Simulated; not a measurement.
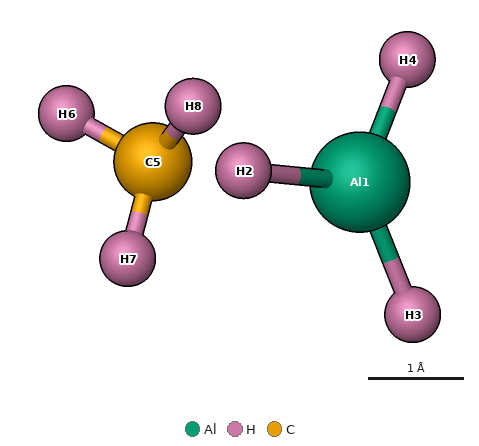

*The starting structure (ball-and-stick view, seen at a tilt; atoms are numbered from 1 in the order of the input). Sticks mark near contacts.*

Bond lengths as drawn: Al–H 1.56 to 1.81 Å and C–H 1.11 Å.

**Run report: CH₆Al, geometry relaxation**

CH₆Al, multiplicity 2, computed with UKS PBE-D4/def2-SVP.

The input holds or restrains some coordinates. It belongs to a series of runs on one base structure; here: pulled along the bonds that form and break, towards end B. Figures and captions count atoms from 1; the log counts them from 0 in places.

Input file:
```yaml
crystal:
  periodic: [false, false, false]
  atoms:
    - { symbol: Al, position_ang: [0.0, 0.0, 0.0] }
    - { symbol: H, position_ang: [0.0, 0.0, 1.81] }
    - { symbol: H, position_ang: [1.351, 0.0, -0.78] }
    - { symbol: H, position_ang: [-1.351, 0.0, -0.78] }
    - { symbol: C, position_ang: [0.0, 0.0, 3.22] }
    - { symbol: H, position_ang: [-0.5653, -0.8805, 3.5905] }
    - { symbol: H, position_ang: [1.0452, -0.0494, 3.5905] }
    - { symbol: H, position_ang: [-0.4798, 0.9298, 3.5905] }
magnetization:
  spin_polarized: true
  initial_magnetization: 1
basis:
  gaussian: { orbitals: def2-SVP }
hamiltonian:
  xc: pbe
  dispersion: d4
relax:
  f_tol: 0.15
  max_steps: 25
  restrain:
    - { distance: [1, 4], at: 1.11, k: 30.0 }
    - { distance: [0, 1], at: 2.76, k: 30.0 }
```

Hardware: 1 thread of Arm Neoverse V2, 24 GiB of memory available, shared host.

Command:
```bash
dft run input.yaml --threads 1 --pin off --max-ram 2048MiB --backend cpu --events-out ev --progress --plain --runs-dir out
```

Log:
```
The last accepted step is kept in [file] (removed where the run ends without a failure and the disk answers)
Engine: dft, aarch64-unknown-linux-gnu
Functional definition: PBE
  parameter kappa = 0.804
  parameter beta = 0.06672455060314922
  exchange = pbe_x(kappa = kappa, mu = beta*pi^2/3)
  correlation = pbe_c(beta = beta)
699 factors; their error is unknown
mean field evaluation 1: about -7713.1799 eV, gradient 3.5e1 eV
mean field evaluation 2: about -7694.5713 eV, gradient 5.7e1 eV
mean field evaluation 4: about -7720.1301 eV, gradient 2.9e0 eV
mean field evaluation 8: about -7720.2182 eV, gradient 3.9e-2 eV
mean field evaluation 16: about -7720.1891 eV, gradient 3.1e-5 eV
mean field -7720.18913842 eV, -283.7117179048 hartree, gradient 3.1e-5 eV, S^2 0.752787; 3 other end points of the search recorded, 0 dependent functions left out
the calculation of the forces begins
reference -7720.18917908 eV, -283.7117193990 hartree; 13, 12 occupied and 49, 50 virtual orbitals, 699 factors
relax step   1: F+E_penalty+E_count = -7720.27035668 eV  Δ(F+E_penalty+E_count) = +0.000e0 eV  max|allowed force component| = 2.384e0 eV/Å  E_restraint = 14.88750000 eV  max|allowed force component, restraints' pulls added| = 3.988e1 eV/Å  Δτ_max = 0.0000 Å  (56 SCF iters, accepted)
  distance H 1 - C 4 = 1.4100 Å
  distance Al 0 - H 1 = 1.8100 Å
these checks for a lower state are left out or cut short: starts, cluster_reference, orbital_swaps, neighbouring_geometries, increment
699 factors; their error is unknown
mean field evaluation 32: about -7720.5956 eV, gradient 3.4e-4 eV
mean field -7720.59561988 eV, -283.7266558231 hartree, gradient 1.4e-5 eV, S^2 0.751305; 0 other end points of the search recorded, 0 dependent functions left out
the calculation of the forces begins
reference -7720.59566152 eV, -283.7266573530 hartree; 13, 12 occupied and 49, 50 virtual orbitals, 699 factors
relax step   2: F+E_penalty+E_count = -7720.68111029 eV  Δ(F+E_penalty+E_count) = -4.108e-1 eV  max|allowed force component| = 1.906e0 eV/Å  E_restraint = 5.54440872 eV  max|allowed force component, restraints' pulls added| = 2.289e1 eV/Å  Δτ_max = 0.1949 Å  (34 SCF iters, accepted)
  distance H 1 - C 4 = 1.2097 Å
  distance Al 0 - H 1 = 2.1603 Å
these checks for a lower state are left out or cut short: starts, cluster_reference, orbital_swaps, neighbouring_geometries, increment
699 factors; their error is unknown
mean field -7720.55827933 eV, -283.7252835831 hartree, gradient 2.2e-5 eV, S^2 0.750949; 0 other end points of the search recorded, 0 dependent functions left out
the calculation of the forces begins
reference -7720.55832170 eV, -283.7252851399 hartree; 13, 12 occupied and 49, 50 virtual orbitals, 699 factors
relax step   3: F+E_penalty+E_count = -7720.63965813 eV  Δ(F+E_penalty+E_count) = +4.145e-2 eV  max|allowed force component| = 2.653e0 eV/Å  E_restraint = 0.95442426 eV  max|allowed force component, restraints' pulls added| = 5.430e0 eV/Å  Δτ_max = 0.1949 Å  (29 SCF iters, accepted)
  distance H 1 - C 4 = 1.0409 Å
  distance Al 0 - H 1 = 2.5174 Å
these checks for a lower state are left out or cut short: starts, cluster_reference, orbital_swaps, neighbouring_geometries, increment
699 factors; their error is unknown
mean field -7720.90476959 eV, -283.7380168651 hartree, gradient 2.2e-5 eV, S^2 0.750821; 0 other end points of the search recorded, 0 dependent functions left out
the calculation of the forces begins
reference -7720.90481261 eV, -283.7380184463 hartree; 13, 12 occupied and 49, 50 virtual orbitals, 699 factors
relax step   4: F+E_penalty+E_count = -7720.98015359 eV  Δ(F+E_penalty+E_count) = -3.405e-1 eV  max|allowed force component| = 1.229e0 eV/Å  E_restraint = 0.02283286 eV  max|allowed force component, restraints' pulls added| = 7.976e-1 eV/Å  Δτ_max = 0.1946 Å  (27 SCF iters, accepted)
  distance H 1 - C 4 = 1.1055 Å
  distance Al 0 - H 1 = 2.7212 Å
these checks for a lower state are left out or cut short: starts, cluster_reference, orbital_swaps, neighbouring_geometries, increment
699 factors; their error is unknown
mean field -7721.09494068 eV, -283.7450055239 hartree, gradient 1.6e-5 eV, S^2 0.750915; 0 other end points of the search recorded, 0 dependent functions left out
the calculation of the forces begins
reference -7721.09498422 eV, -283.7450071240 hartree; 13, 12 occupied and 49, 50 virtual orbitals, 699 factors
relax step   5: F+E_penalty+E_count = -7721.16907548 eV  Δ(F+E_penalty+E_count) = -1.889e-1 eV  max|allowed force component| = 1.731e-1 eV/Å  E_restraint = 0.00123825 eV  max|allowed force component, restraints' pulls added| = 2.360e-1 eV/Å  Δτ_max = 0.1955 Å  (27 SCF iters, accepted)
  distance H 1 - C 4 = 1.1103 Å
  distance Al 0 - H 1 = 2.7509 Å
these checks for a lower state are left out or cut short: starts, cluster_reference, orbital_swaps, neighbouring_geometries, increment
699 factors; their error is unknown
mean field -7721.11195481 eV, -283.7456307817 hartree, gradient 8.9e-6 eV, S^2 0.750929; 0 other end points of the search recorded, 0 dependent functions left out
the calculation of the forces begins
reference -7721.11199807 eV, -283.7456323714 hartree; 13, 12 occupied and 49, 50 virtual orbitals, 699 factors
relax step   6: F+E_penalty+E_count = -7721.18554303 eV  Δ(F+E_penalty+E_count) = -1.647e-2 eV  max|allowed force component| = 1.593e-1 eV/Å  E_restraint = 0.00027182 eV  max|allowed force component, restraints' pulls added| = 4.797e-2 eV/Å  Δτ_max = 0.0906 Å  (28 SCF iters, accepted)
  distance H 1 - C 4 = 1.1121 Å
  distance Al 0 - H 1 = 2.7637 Å
699 factors; their error is unknown
mean field evaluation 64: about -7721.1120 eV, gradient 8.7e-6 eV
```

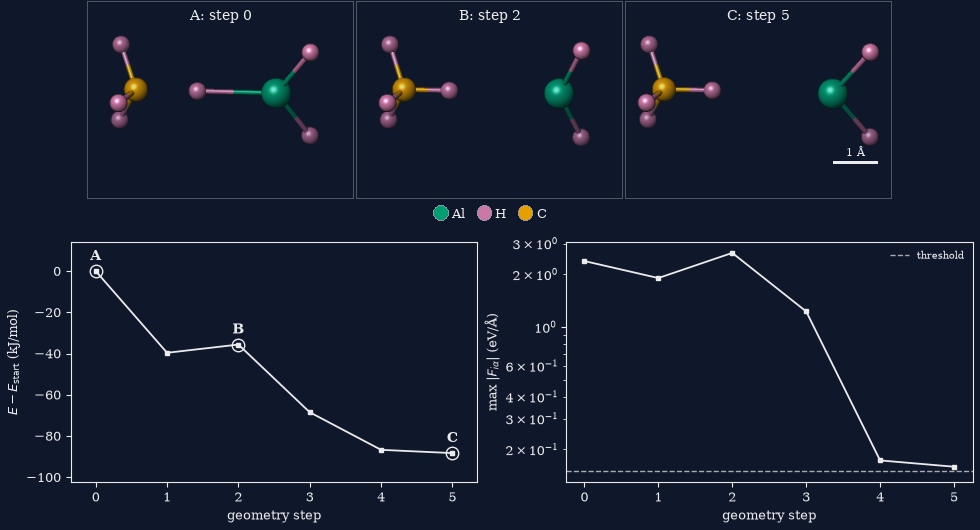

*Frames of the restrained relaxation (ball-and-stick view, seen at a tilt) above the curves, on which the letters mark them (the first geometry is step 0 here and step 1 in the log).*

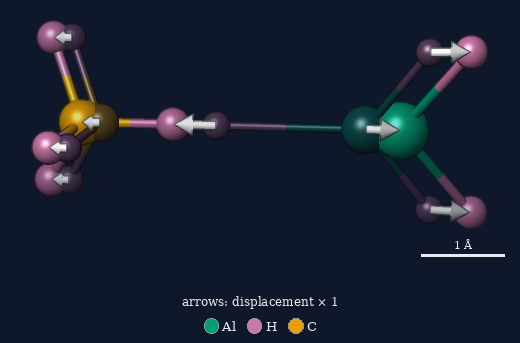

*Start (faint) and end (solid) with the displacements as white arrows, at true length (ball-and-stick view, seen at a tilt). The two geometries are laid on each other by the best rigid fit.*

H2 moves most after the best rigid fit: 0.53 Å. By element the largest moves are H 0.53 Å, Al 0.43 Å, C 0.23 Å. Among the contacts that change: Al1–H2 1.810 → 2.764 Å, H2–C5 1.410 → 1.112 Å, Al1–H3 1.560 → 1.620 Å. Among the angles that change: H3–Al1–H4 120.0° → 116.3°. Over 5 geometry steps the energy falls by 88.3 kJ/mol. Largest force component: 2.4 eV/Å at the start, 0.16 eV/Å at the end. (Atoms are counted from 1 in the order of the input.)

```
mean field -7721.11195481 eV, -283.7456307817 hartree, gradient 8.7e-6 eV, S^2 0.750929; 1 other end points of the search recorded, 0 dependent functions left out
the calculation of the forces begins
reference -7721.11199807 eV, -283.7456323714 hartree; 13, 12 occupied and 49, 50 virtual orbitals, 699 factors
Total energy: -7721.18558629 eV, -283.7483366884 hartree
Atom 0 at     0.000949    -0.000330    -0.427570 Å, force     0.000009    -0.000087    -0.159319 eV/Å
Atom 1 at    -0.005119     0.000591     2.336135 Å, force     0.001973    -0.000270     0.074870 eV/Å
Atom 2 at     1.377432    -0.000029    -1.282434 Å, force     0.035068     0.000028     0.015804 eV/Å
Atom 3 at    -1.375425    -0.000017    -1.282621 Å, force    -0.035006     0.000031     0.015815 eV/Å
Atom 4 at    -0.000362     0.000028     3.448210 Å, force    -0.001152     0.000183     0.090960 eV/Å
Atom 5 at    -0.562776    -0.877589     3.818430 Å, force    -0.005965    -0.008513    -0.012071 eV/Å
Atom 6 at     1.042937    -0.049306     3.812397 Å, force     0.010183    -0.000440    -0.014204 eV/Å
Atom 7 at    -0.477536     0.926552     3.818952 Å, force    -0.005109     0.009068    -0.011855 eV/Å
Dipole moment:     0.000299    -0.000080     0.133721 e Å
```

Trajectory as extended XYZ (Å, eV, eV/Å), 6 frames, from step=1 to step=6:
```
8
Properties=species:S:1:pos:R:3:forces:R:3 step=1 energy=-7720.27036
Al    0.0000    0.0000    0.0000    0.0004  -0.0002  -0.0265
H     0.0000    0.0000    1.8100    0.0003  -0.0001   2.3836
H     1.3510    0.0000   -0.7800    0.6284   0.0001  -0.4557
H    -1.3510    0.0000   -0.7800   -0.6287   0.0001  -0.4550
C     0.0000    0.0000    3.2200    0.0171  -0.0038  -0.6059
H    -0.5653   -0.8805    3.5905   -0.0166  -0.0115  -0.2788
H     1.0452   -0.0494    3.5905    0.0145   0.0003  -0.2842
H    -0.4798    0.9298    3.5905   -0.0154   0.0150  -0.2776
8
Properties=species:S:1:pos:R:3:forces:R:3 step=2 energy=-7720.68111
Al    0.0000    0.0000   -0.1554    0.0004  -0.0002   1.3728
H     0.0000    0.0000    2.0049    0.0001  -0.0001   1.9060
H     1.3660    0.0000   -0.7923    1.3102   0.0001  -1.0031
H    -1.3660    0.0000   -0.7923   -1.3104   0.0001  -1.0025
C     0.0001    0.0000    3.2146    0.0076  -0.0019  -0.8427
H    -0.5653   -0.8804    3.5873    0.0314   0.0580  -0.1428
H     1.0451   -0.0494    3.5873   -0.0654   0.0037  -0.1454
H    -0.4798    0.9297    3.5874    0.0260  -0.0598  -0.1422
8
Properties=species:S:1:pos:R:3:forces:R:3 step=3 energy=-7720.63966
Al    0.0000    0.0000   -0.3176    0.0002  -0.0002   1.8477
H     0.0000    0.0000    2.1998   -0.0003   0.0000  -2.6424
H     1.4076    0.0000   -0.8290    1.4237   0.0001  -1.1330
H    -1.4076    0.0000   -0.8290   -1.4236   0.0001  -1.1323
C     0.0001    0.0000    3.2407    0.0038  -0.0008   2.6529
H    -0.5651   -0.8799    3.5922   -0.0380  -0.0538   0.1361
H     1.0446   -0.0494    3.5922    0.0668  -0.0028   0.1346
H    -0.4796    0.9292    3.5922   -0.0325   0.0574   0.1364
8
Properties=species:S:1:pos:R:3:forces:R:3 step=4 energy=-7720.98015
Al    0.0001    0.0000   -0.4567    0.0001  -0.0002   1.2287
H     0.0000    0.0000    2.2646    0.0003  -0.0001  -0.2315
H     1.4632    0.0000   -1.0155    0.4006   0.0001  -0.7077
H    -1.4632    0.0000   -1.0153   -0.4005   0.0001  -0.7073
C     0.0002    0.0000    3.3701   -0.0014   0.0002  -0.2065
H    -0.5690   -0.8857    3.6982   -0.0196  -0.0301   0.2082
H     1.0518   -0.0497    3.6980    0.0371  -0.0017   0.2079
H    -0.4830    0.9354    3.6982   -0.0166   0.0317   0.2083
8
Properties=species:S:1:pos:R:3:forces:R:3 step=5 energy=-7721.16907
Al    0.0001   -0.0001   -0.4273    0.0003  -0.0001   0.0605
H    -0.0002    0.0000    2.3236    0.0001   0.0000  -0.0451
H     1.4254    0.0000   -1.2073   -0.1091   0.0000  -0.0999
H    -1.4253    0.0000   -1.2070    0.1090   0.0000  -0.0999
C     0.0002    0.0000    3.4339   -0.0005   0.0001  -0.1731
H    -0.5682   -0.8845    3.7753    0.0137   0.0212   0.1192
H     1.0504   -0.0496    3.7749   -0.0251   0.0012   0.1189
H    -0.4823    0.9340    3.7754    0.0116  -0.0224   0.1193
8
Properties=species:S:1:pos:R:3:forces:R:3 step=6 energy=-7721.18554
Al    0.0009   -0.0003   -0.4276    0.0000  -0.0001  -0.1593
H    -0.0051    0.0006    2.3361    0.0020  -0.0003   0.0749
H     1.3774    0.0000   -1.2824    0.0351   0.0000   0.0158
H    -1.3754    0.0000   -1.2826   -0.0350   0.0000   0.0158
C    -0.0004    0.0000    3.4482   -0.0012   0.0002   0.0910
H    -0.5628   -0.8776    3.8184   -0.0060  -0.0085  -0.0121
H     1.0429   -0.0493    3.8124    0.0102  -0.0004  -0.0142
H    -0.4775    0.9266    3.8190   -0.0051   0.0091  -0.0119
```

Results in brief:

- outcome: converged under the restraints of the input
- total energy: −7721.1856 eV
- mean-field energy: −7721.1120 eV
- ⟨S²⟩: 0.751
- largest force (length of the vector) at the end, held atoms and coordinates included: 0.159 eV/Å
- wall time: 13 s
- peak memory: 0.13 GiB
